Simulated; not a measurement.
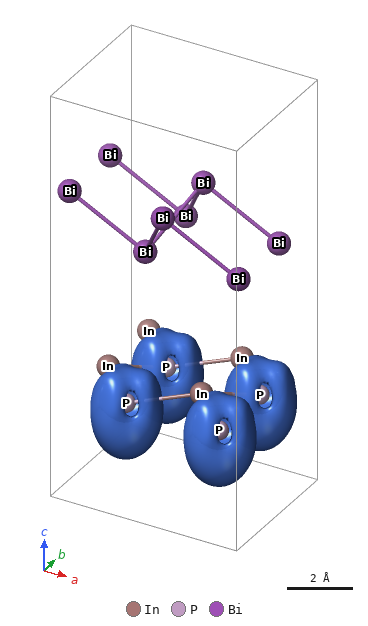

*InBi$_{2}$P (slab). Isosurface of the ELF at 0.75 (blue), seen slightly off an axis. Core shells and regions of very low density are left out. Sticks mark near contacts.*

PAW files of the earlier set (soft_1).

The calculation used DFT PBE+D3(BJ), scalar-relativistic, plane waves, PAW.

Core electrons are frozen (PAW), and the valence fields are smoothed inside the atomic spheres.

Identify the bonds, lone pairs and shells in this picture.

Answer. The surface consists of one region wrapped around P (its valence shell), counted in one cell of 4 atoms. Counts are for one cell; the picture repeats the cell along the surface.

Values along the shortest contacts:
In–P (2.50 Å): the ELF peaks at about 0.85 in the valence shell of P, 0.9 Å from its nucleus, and is about 0.55 at the midpoint. Bi–Bi (3.01 Å): the ELF reaches about 0.55 near the midpoint.

A run of the PBE+D3(BJ) single point behind this (4 atoms in its input) took 20 s on one thread of Intel Xeon 6975P-C (Granite Rapids), with a peak memory of 0.57 GiB. The host was shared, and the program was a development build.
